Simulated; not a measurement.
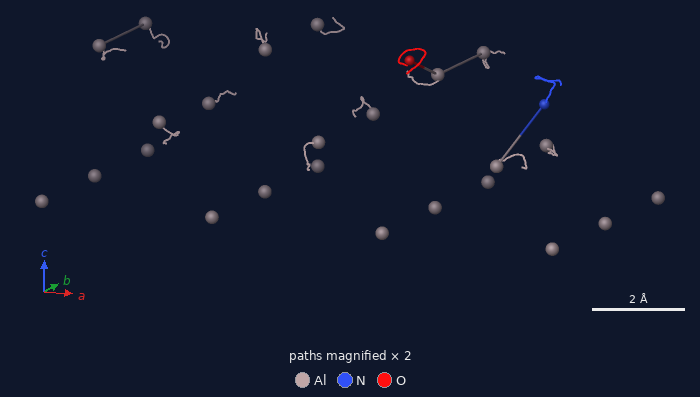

Molecular dynamics of NO on Al(110) (20 atoms in the cell), 90 fs long. Lines trace each atom's path, in the colour of its element; spheres stand at the starting positions. The excursions are magnified 2 times. Fixed atoms have no trace. Seen slightly off an axis in the simulation cell, with the vacuum cut short.

Computed with an electronic-structure code, DFT PBE, scalar-relativistic, plane waves, PAW. Run with plane-wave cutoff 420 eV; k-point mesh 1 × 2 × 1; Fermi-Dirac smearing 0.15 eV; 6 atoms held fixed; Langevin thermostat (NVT); set temperature 900 K; time step 1 fs; friction 0.05 per fs.

Input file:
```yaml
crystal:
  lattice:
    - [12.15, 0.0, 0.0]
    - [0.0, 5.727565, 0.0]
    - [0.0, 0.0, 15.863782]
  atoms:
    - { symbol: Al, position: [0.0, 0.0, 0.0630367] }
    - { symbol: Al, position: [0.3333333, 0.0, 0.0630367] }
    - { symbol: Al, position: [0.6666667, 0.0, 0.0630367] }
    - { symbol: Al, position: [0.0, 0.5, 0.0630367] }
    - { symbol: Al, position: [0.3333333, 0.5, 0.0630367] }
    - { symbol: Al, position: [0.6666667, 0.5, 0.0630367] }
    - { symbol: Al, position: [0.17829999, 0.24987192, 0.1683018] }
    - { symbol: Al, position: [0.49010096, 0.2499075, 0.16085218] }
    - { symbol: Al, position: [0.83907172, 0.24997994, 0.15049465] }
    - { symbol: Al, position: [0.17144243, 0.75005116, 0.158332] }
    - { symbol: Al, position: [0.4936029, 0.74983926, 0.16502844] }
    - { symbol: Al, position: [0.83279475, 0.74997885, 0.14348733] }
    - { symbol: Al, position: [0.00230001, -0.03188807, 0.24385312] }
    - { symbol: Al, position: [0.33338211, -0.00368976, 0.26234811] }
    - { symbol: Al, position: [0.66488985, -0.03372088, 0.2472232] }
    - { symbol: Al, position: [0.00228744, 0.53197437, 0.24389812] }
    - { symbol: Al, position: [0.33335566, 0.50355544, 0.26236843] }
    - { symbol: Al, position: [0.6650507, 0.53381696, 0.24734374] }
    - { symbol: "N", position: [0.93249438, 0.25004854, 0.24407797] }
    - { symbol: O, position: [0.66864857, 0.24995059, 0.28787731] }
basis:
  ecutwfc: 420.0
kpoints:
  mp_grid: { grid: [1, 2, 1] }
hamiltonian:
  xc: pbe
scf:
  occupations: { method: fermi_dirac, width: 0.15 }
  lower_state_search: "off"
md:
  timestep: 1
  n_steps: 90
  ensemble: nvt_langevin
  temperature: 900.0
  initial_velocities: maxwell_boltzmann
  seed: 492489
  friction: 0.05
  constraints: [{ sites: [0, 1, 2, 3, 4, 5] }]
```

Launched with:
```bash
dft run input.yaml --threads 1 --pin off --max-ram 3072MiB --backend cpu --events-out ev --progress --plain --runs-dir out
```

### What do the traces tell about the motion?

In the second half of the run the atoms are, in the root-mean-square, this far from where they began (common drift taken out): Al 0.31 Å, N 0.30 Å, O 0.15 Å. The run lasts only 90 fs, too short to tell vibration from diffusion.

Limits of the set-up: the cell has an odd number of electrons but was run without spin polarisation; the k-point mesh may be coarse for a cell with partly filled bands; the periodic images lie only 5.7 Å apart, so the values are limited by the cell's size.

Cost: 9.8 min on 1 thread of AMD EPYC 7R13 Processor (Zen 3), with other jobs on the host, peak memory 1.1 GiB.
